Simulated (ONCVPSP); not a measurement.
# Pseudopotential generation for Ga: ONCV, PBE

Aim: build the potential from the settings below, then test how well it stands in for the atom: other configurations, scattering, ghost states and the plane-wave cutoff that it needs.

The numbers are computed with ONCVPSP 4.0.1.1 (patched build) (PBE, scalar-relativistic, spin-unpolarised reference atom).

## Step 1: The atom and the settings

The settings as typed:

```
element                 : gallium (Ga, Z = 31)
type                    : optimised norm-conserving Vanderbilt (ONCV)
frozen core             : [Ar] 3d10
valence charge          : 3
reference configuration : 4s2 4p1
partial waves           : 4s: rc 2.10 bohr, ncon 3, nbas 6, qcut 3.7 1/bohr, 2 projectors, debl 2.9 Ha; 4p: rc 2.50 bohr, ncon 4, nbas 8, qcut 3.5 1/bohr, 1 projector; d scattering state at 0.03 Ha: rc 2.30 bohr, ncon 4, nbas 8, qcut 3.6 1/bohr, 2 projectors, debl 0.8 Ha
local potential         : polynomial inside 1.90 bohr (lpopt 1, dvloc0 0 Ha)
core correction         : not asked for
```

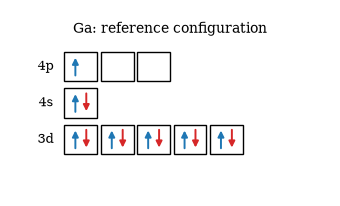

The outer shells as boxes. The arrows follow Hund's rule for the drawing; the calculation itself is spin-unpolarised.

The nodes and maxima of the atom's own shells, from an earlier all-electron run, set the scale for the radii.

All-electron outer shells of the reference configuration (PBE, scalar-relativistic, ld1.x):

| shell | level (eV) | outermost node (bohr) | outermost maximum (bohr) |
| --- | --- | --- | --- |
| 3p | -98.86 | 0.24 | 0.56 |
| 3d | -19.15 | – | 0.53 |
| 4s | -8.95 | 0.81 | 1.90 |
| 4p | -2.58 | 0.87 | 2.53 |

## Step 2: Generation

Input file Ga.dat:

```
# ATOM AND REFERENCE CONFIGURATION
# atsym  z   nc   nv     iexc    psfile
  Ga 31.00    6    2        4      upf
#
#   n    l    f
    1    0    2.00
    2    0    2.00
    2    1    6.00
    3    0    2.00
    3    1    6.00
    3    2   10.00
    4    0    2.00
    4    1    1.00
#
# PSEUDOPOTENTIAL AND OPTIMIZATION
# lmax
    2
#
#   l,   rc,      ep,       ncon, nbas, qcut
    0    2.10    0.00    3    6    3.70
    1    2.50    0.00    4    8    3.50
    2    2.30    0.03    4    8    3.60
#
# LOCAL POTENTIAL
# lloc, lpopt,  rc(5),   dvloc0
    4    1    1.90    0.00
#
# VANDERBILT-KLEINMAN-BYLANDER PROJECTORs
# l, nproj, debl
    0    2    2.90
    1    1    3.40
    2    2    0.80
#
# MODEL CORE CHARGE
# icmod, fcfact, rcfact
    0    0.00    0.00
#
# LOG DERIVATIVE ANALYSIS
# epsh1, epsh2, depsh
   -2.00    5.00    0.02
#
# OUTPUT GRID
# rlmax, drl
    6.00    0.01
#
# TEST CONFIGURATIONS
# ncnf
    4
# nvcnf
#   n    l    f
    2
    4    0    2.00
    4    1    0.00
#
    2
    4    0    1.00
    4    1    0.00
#
    2
    4    0    2.00
    4    1    0.50
#
    2
    4    0    1.00
    4    1    2.00
#
```

Command:

```sh
$ oncvpsp.x < Ga.dat > Ga.out
```

Output in Ga.out (without the consistency checks and plot data):

```text
ONCVPSP  (Optimized Norm-Conservinng Vanderbilt PSeudopotential)
scalar-relativistic version 4.0.1.1, modified

#   n    l    f        energy (Ha)
    1    0    2.00    -3.7594425E+02
    2    0    2.00    -4.6389588E+01
    2    1    6.00    -4.0381495E+01
    3    0    2.00    -5.4435284E+00
    3    1    6.00    -3.6330117E+00
    3    2   10.00    -7.0391502E-01
    4    0    2.00    -3.2885947E-01
    4    1    1.00    -9.4783800E-02

Reference configufation results
  iterations    31
  all-electron total energy (Ha)   -1.94393780D+03

Begin loop to  construct optimized pseudo wave functions
and semi-local pseudopoentials for all angular momenta

   Wellstate for l =  0  n =  6
     eigenvalue =   2.5711
     asymptotic potential =   3.0711
     half-point radius =  3.5725

Calculating optimized projector #   1

 for l=   0

    Fraction of norm inside rc  0.453998
    Optimizing pswf for qcut=   3.70 a_B^-1,  ecut=   6.86 Ha
    Residual kinetic energy error=  2.59D-04 Ha

    Energy error per electron        Cutoff
         Ha          eV             Ha
         0.01000     0.27211        3.68
         0.00100     0.02721        5.71
         0.00010     0.00272       11.89
         0.00001     0.00027       29.46

Calculating optimized projector #   2

 for l=   0

    Fraction of norm inside rc  0.142428
    Optimizing pswf for qcut=   3.70 a_B^-1,  ecut=   6.86 Ha
    Residual kinetic energy error=  1.22D-02 Ha

    Energy error per electron        Cutoff
         Ha          eV             Ha
         0.01000     0.27211        7.07
         0.00100     0.02721       13.40
         0.00010     0.00272       28.28
         0.00001     0.00027       41.42

Calculating optimized projector #   1

 for l=   1

    Fraction of norm inside rc  0.310403
    Optimizing pswf for qcut=   3.50 a_B^-1,  ecut=   6.12 Ha
    Residual kinetic energy error=  5.38D-05 Ha

    Energy error per electron        Cutoff
         Ha          eV             Ha
         0.01000     0.27211        1.31
         0.00100     0.02721        2.27
         0.00010     0.00272        5.29
         0.00001     0.00027       23.76

   Wellstate for l =  2  n =  4
     eigenvalue =   0.0300
     asymptotic potential =   0.5300
     half-point radius = 40.0431

   Wellstate for l =  2  n =  5
     eigenvalue =   0.8300
     asymptotic potential =   1.3300
     half-point radius =  5.6469

Calculating optimized projector #   1

 for l=   2

    Fraction of norm inside rc  0.001735
    Optimizing pswf for qcut=   3.60 a_B^-1,  ecut=   6.49 Ha
    Residual kinetic energy error=  1.04D-04 Ha

    Energy error per electron        Cutoff
         Ha          eV             Ha
         0.01000     0.27211        0.15
         0.00100     0.02721        0.75
         0.00010     0.00272        6.68
         0.00001     0.00027       37.94

Calculating optimized projector #   2

 for l=   2

    Fraction of norm inside rc  0.186172
    Optimizing pswf for qcut=   3.60 a_B^-1,  ecut=   6.49 Ha
    Residual kinetic energy error=  8.88D-02 Ha

    Energy error per electron        Cutoff
         Ha          eV             Ha
         0.01000     0.27211       22.94
         0.00100     0.02721       55.46
         0.00010     0.00272       65.23
         0.00001     0.00027       93.79

Construct Vanderbilt / Kleinmman-Bylander projectors

B matrix Hermiticity error, ll=   0
   1   2   -1.5357E-04

  Orthonormal projector coefficients  4.2548E+00  6.6637E-01

B matrix Hermiticity error, ll=   2
   1   2    2.7305E-06

  Orthonormal projector coefficients -8.4663E+00  3.7452E+00

Pseudoatom total energy   -2.097480

Diagnostic tests using Vanderbilt-Kleinman-Bylander pseudopotentials
  1 or more projectors used as specified by nproj input data

   l    rcore       rmatch      e in        delta e   norm test  slope test

   0   2.1039351   2.1678152  -0.3288595   0.0000191   1.0000372   1.0002598
   0   2.1039351   2.1678152   2.5711405   0.0000849   1.0001763   1.0001763

   1   2.5024983   2.5784796  -0.0947838  -0.0000001   1.0000006   1.0000428

   2   2.3014527   2.3713298   0.0300000   0.0000021   1.0002892   1.0002892
run_diag: lschvkbbe ERROR   2   3   2  60  8.30000013E-01  6.97000012E-01
   2   2.3014527   2.3713298   0.8300000  -0.1330000   0.4787497   1.1784994

 Testing for bound ghosts
   n   l    E NL Schr. Eq   E Basis Diag.   E Cutoff

   1   0       -0.328840       -0.326560     28.32

   2   1       -0.094784       -0.087320     35.25

       2                       -0.229675     64.28  WARNING - GHOST(-)

 Testing for highly-localized positive-energy ghosts
       l    <radius>/rc     E Basis Diag.   E Cutoff

       0        0.882177        5.743569     28.32  WARNING - GHOST(+)

Test configuration 0

   n   l     f        eae           eps        diff
   1   0  2.0000 -375.94425129
   2   0  2.0000  -46.38958798
   2   1  6.0000  -40.38149478
   3   0  2.0000   -5.44352838
   3   1  6.0000   -3.63301169
   3   2 10.0000   -0.70391502
   4   0  2.0000   -0.32885947   -0.32884040    1.91D-05
   4   1  1.0000   -0.09478380   -0.09478388   -8.24D-08

    Total energies and differences
      AE_ref= -1.94393780D+03  AE_tst= -1.94393780D+03  dif=  0.00D+00
      PS_ref= -2.09747960D+00  PS_tst= -2.09747960D+00  dif= -8.88D-16
      PSP excitation error=  8.88D-16

Test configuration 1

   n   l     f        eae           eps        diff
   1   0  2.0000 -376.25088414
   2   0  2.0000  -46.69347132
   2   1  6.0000  -40.68571976
   3   0  2.0000   -5.74784119
   3   1  6.0000   -3.93746457
   3   2 10.0000   -1.00775638
   4   0  2.0000   -0.60019325   -0.60057498   -3.82D-04

    Total energies and differences
      AE_ref= -1.94393780D+03  AE_tst= -1.94372876D+03  dif=  2.09D-01
      PS_ref= -2.09747960D+00  PS_tst= -1.88872521D+00  dif=  2.09D-01
      PSP excitation error=  2.83D-04

Test configuration 2

   n   l     f        eae           eps        diff
   1   0  2.0000 -376.70002363
   2   0  2.0000  -47.13262576
   2   1  6.0000  -41.12570041
   3   0  2.0000   -6.19075951
   3   1  6.0000   -4.38038008
   3   2 10.0000   -1.44638641
   4   0  1.0000   -0.95804225   -0.95199110    6.05D-03

    Total energies and differences
      AE_ref= -1.94393780D+03  AE_tst= -1.94295231D+03  dif=  9.85D-01
      PS_ref= -2.09747960D+00  PS_tst= -1.11350366D+00  dif=  9.84D-01
      PSP excitation error=  1.51D-03

Test configuration 3

   n   l     f        eae           eps        diff
   1   0  2.0000 -376.08603799
   2   0  2.0000  -46.53045542
   2   1  6.0000  -40.52248217
   3   0  2.0000   -5.58454472
   3   1  6.0000   -3.77408849
   3   2 10.0000   -0.84483076
   4   0  2.0000   -0.45671221   -0.45691088   -1.99D-04
   4   1  0.5000   -0.20660640   -0.20634358    2.63D-04

    Total energies and differences
      AE_ref= -1.94393780D+03  AE_tst= -1.94386319D+03  dif=  7.46D-02
      PS_ref= -2.09747960D+00  PS_tst= -2.02291847D+00  dif=  7.46D-02
      PSP excitation error=  5.09D-05

Test configuration 4

   n   l     f        eae           eps        diff
   1   0  2.0000 -376.01587995
   2   0  2.0000  -46.45782207
   2   1  6.0000  -40.44985786
   3   0  2.0000   -5.51466706
   3   1  6.0000   -3.70410928
   3   2 10.0000   -0.77302955
   4   0  1.0000   -0.36910737   -0.36823080    8.77D-04
   4   1  2.0000   -0.12305940   -0.12348404   -4.25D-04

    Total energies and differences
      AE_ref= -1.94393780D+03  AE_tst= -1.94369754D+03  dif=  2.40D-01
      PS_ref= -2.09747960D+00  PS_tst= -1.85777513D+00  dif=  2.40D-01
      PSP excitation error=  5.58D-04
```

Wall time 4.5 s (1 thread of Neoverse-N1, shared host).

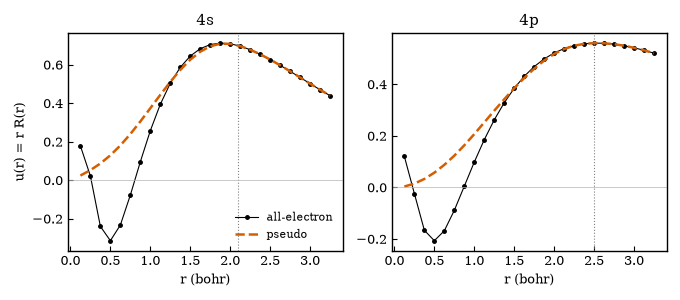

All-electron and pseudo partial waves (4s, 4p), with the matching radii dotted. The curves join 26 sampled radii, too few to resolve the innermost nodes.

## Step 3: Transferability, from the output's test configurations

Energies count from the reference configuration 4s2 4p1; the error is all-electron less pseudo.

```csv
valence configuration,charge,ΔE all-electron (eV),error AE − PS (meV)
4s2 4p0,+1,5.688,+7.7
4s1 4p0,+2,26.816,+41
4s2 4p0.5,+0.5,2.030,+1.4
4s1 4p2,0,6.538,+15
```

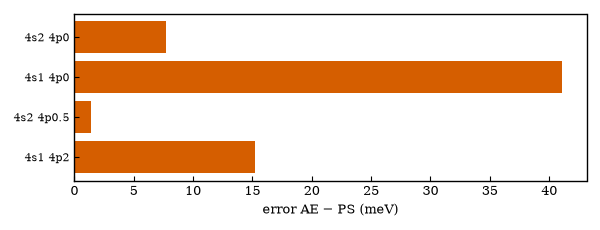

Error of the potential in each test configuration.

## Step 4: Logarithmic derivatives

Taken from the files of the generation run. The phase is arctan(r·R′/R) of the radial function R, unwrapped, with energies in Ha. A pole is an energy at which the radial function vanishes at the test radius. The pseudo phase is shifted by a multiple of π to meet the all-electron one at the reference energy. Levels narrower than the energy grid can be missing from the poles. The last column is the largest difference on the grid between −0.5 and +0.5 Ha.

| channel | radius (bohr) | reference (Ha) | poles AE | poles PS | window around the reference with phases within 0.05 rad (Ha) | largest difference near zero (rad) |
| --- | --- | --- | --- | --- | --- | --- |
| s | 2.13 | -0.33 | 0.96 | 0.96 | below 4.7 | 0.000 |
| p | 2.53 | -0.09 | 0.85, 4.84 | 0.80, 3.41 | below 1.2 | 0.005 |
| d | 2.33 | 0.03 | -0.67, 2.30 | -0.22, 2.71 | -0.2 to 2.4 | 3.028 |

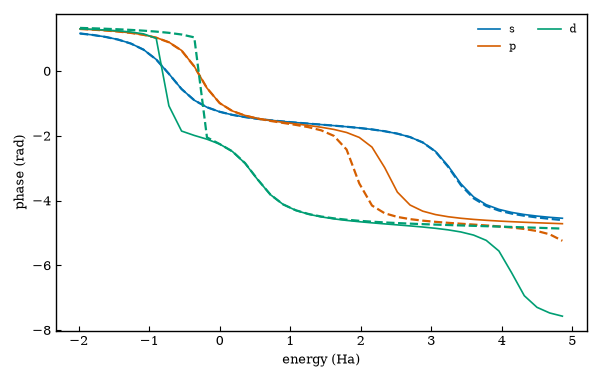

Phases by channel: all-electron solid, pseudo dashed.

## Step 5: Plane-wave cutoff and ghosts

Read off the output, the cutoffs (Ha) at which the residual kinetic energy of the hardest occupied pseudo-wave falls to 1 and 0.1 mHa per electron: 5.7 Ha and 12 Ha.

The program's own ghost test: GHOST(-) flagged for d at -6.2 eV; GHOST(+) flagged for s at 156.3 eV.

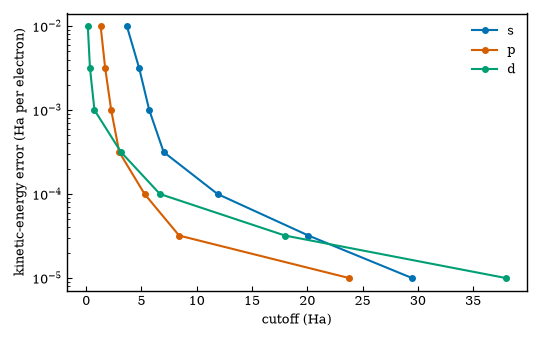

Convergence profile of the first projector's wave in each channel.

## Step 6: Results

| quantity | value |
| --- | --- |
| cutoffs for 1 and 0.1 mHa per electron, occupied waves | 5.7 Ha and 12 Ha |
| bound ghosts | d at -6.25 eV |
| GHOST(+) flags | s at 156 eV |
| largest test error (AE − PS) | +41 meV, for 4s1 4p0 |
| largest phase difference near zero energy, channels read | 3.028 rad |

In words: A bound ghost (d) makes it unfit for use: electrons can fall into a state that the atom doesn't have. The worst unpolarised test, 4s1 4p0, is off by 41 meV on 26.8 eV; by total energies transferability rates as fair. By its cutoff, 5.7 Ha for the looser tolerance, it is soft on the atom at that tolerance. At the looser tolerance the 4s wave is the slowest; 4p needs 2 Ha. Near zero energy the largest phase difference among the channels read is 3.03 rad, in the d channel. A step near π is an extra or missing state, not a misfit of shape. The pseudo curves have a pole with no partner nearby in the atom's: d at -0.22 Ha. The program also flags highly localised states, GHOST(+) (s). These are tests on the free atom; a crystal test is still owed.
